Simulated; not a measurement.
# Strength of the C–Si bond: C4H8O2Si → C2H7O2Si + C2H

Species: C4H8O2Si `C#C[SiH](OC)OC`, singlet; C2H7O2Si `CO[SiH]OC`, doublet; C2H `[C]#C`, doublet. 

Shapes, held fixed at every level: PBE0-D4/def2-TZVP. Flexible molecules stand in one conformer, not always the lowest. Programs: an electronic-structure code. Electronic energies: no zero-point or thermal term.

```tsv
level	kind	ΔE (kJ/mol)
HF/def2-TZVPP	Hartree–Fock	+448.0
PBE-D4/def2-TZVPP	GGA	+555.0
r2SCAN-D4/def2-TZVPP	meta-GGA	+547.5
B3LYP-D4/def2-TZVPP	global hybrid	+562.2
PBE0-D4/def2-TZVPP	global hybrid	+561.4
wB97M-V/def2-TZVPP	range-separated hybrid	+587.5
B2PLYP/def2-TZVPP	double hybrid	+566.2
```

B2PLYP/def2-TZVPP gives ΔE = +566.2 kJ/mol; the levels span +448.0 to +587.5. The median of the levels is +561.4. Hartree–Fock misses the correlation of the pair that is broken and comes out low. No measured value is set beside it here. Spin contamination: C2H (⟨S²⟩ up to 1.11). Open shells run unrestricted unless RO is named.

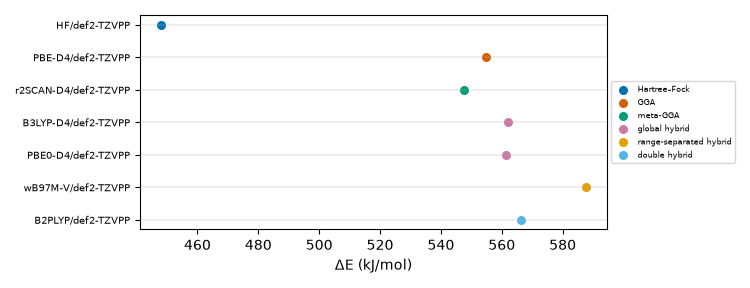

The values of the table, level by level.

Timing: 22 timed runs behind this (inputs of 3 to 15 atoms) needed 0.75 to 23 s of wall time each (median 6 s), on 2 threads of AMD EPYC 7R13 (where recorded), plus one NVIDIA H100 GPU for 8 of the runs. Some hosts and some GPUs were shared with other jobs. The program was a development build.
